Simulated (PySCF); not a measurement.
# C4H6F3NSi2 (SMILES N#C/C([SiH3])=C(\[SiH2]F)C(F)F): what the fields show

Input

```
{"job": {"kind": "nmr", "xc": "PBE0", "basis": "pcSseg-1"}, "charge": 0, "multiplicity": 1}
N      0.451642     3.164841    -0.162314
C      0.483717     2.017337    -0.129807
C      0.592555     0.618309    -0.103964
Si     2.364363    -0.037868    -0.434949
C     -0.508236    -0.115479     0.130446
Si    -2.230987     0.630114     0.373981
F     -3.088356    -0.554828     1.055453
C     -0.402824    -1.612892     0.135218
F      0.757163    -2.041994     0.702222
F     -0.386207    -2.092836    -1.139241
H      2.269580    -1.146409    -1.376345
H      2.928395    -0.396818     0.862937
H      3.078293     1.088720    -1.038097
H     -2.206424     1.701588     1.349964
H     -2.879663     0.893102    -0.898705
H     -1.230609    -2.105942     0.661789
```

Launched as:

```sh
OMP_NUM_THREADS=1 python probes_run.py task.json out
```

Geometry: GFN2-xTB.

Theory: PySCF 2.14.0, PBE0/pcSseg-1, SCF density, gas phase, non-relativistic.

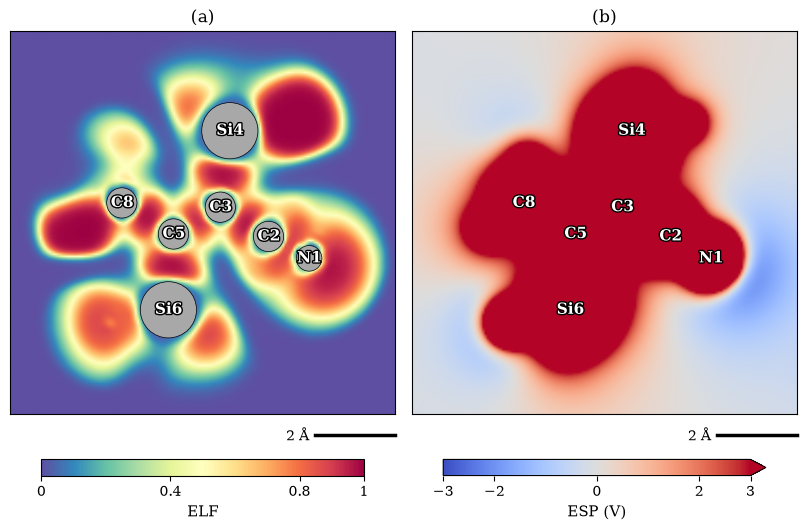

Figure 1. (a) ELF; (b) electrostatic potential on the plane of atoms Si4, C3 and C5. Grey discs cover the atomic cores in the ELF map.

Read the bonding off the picture.

Answer.
- Atoms in the plane: N, C and Si.
- C–N (1.15 Å): the ELF peaks at about 0.85 between the atoms; a multiple bond.
- C–C (1.34 Å): the ELF peaks at about 0.90 between the atoms; a multiple bond.
- C–Si (1.89 Å): the ELF peaks at about 1 between the atoms (localised, covalent bonding).
- C–C (1.40 Å): the ELF peaks at about 0.95 between the atoms, as expected for localised, covalent bonding.
- The ELF also peaks beside F7 and N1, away from the bonds: lone-pair regions.
- In this plane, outside the dense part of the molecule, the potential is most negative (−1.8 V) near N1.

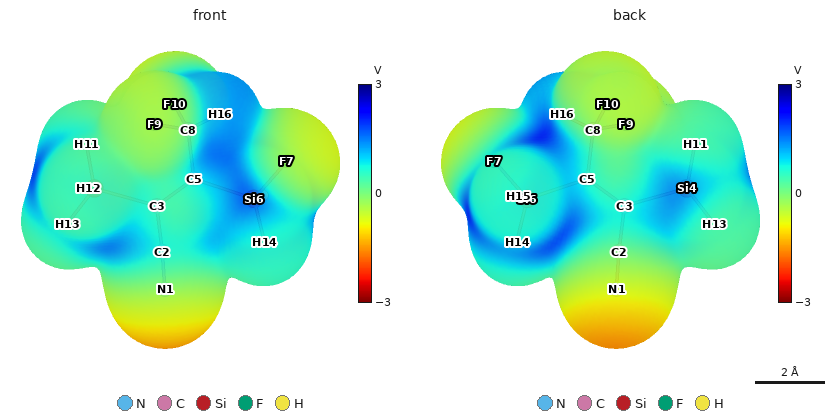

Figure 2. The molecular electrostatic potential painted on the density surface at 0.002 e/bohr³, seen from the front and from behind; the colour scale runs from red (negative) to blue (positive).

Which sites attract a positive test charge, and which a negative one?

Answer. A positive charge is drawn to the negative regions and a negative charge to the positive ones. The most negative region (about −1.5 V, or −35 kcal/mol for a unit charge) lies over N1, the most positive (about +2.0 V, or +46 kcal/mol for a unit charge) over Si6. N1 is a likely acceptor of a hydrogen bond.

How polar is the molecule by this calculation?

Answer. Its dipole moment is 1.40 D.

Timing: the PBE0/pcSseg-1 NMR shielding run behind this (16 atoms in its input) took 87 s (wall time) on one thread of Arm Neoverse N1, with a peak memory of 0.95 GiB. The host was shared with other jobs, which can slow a run.
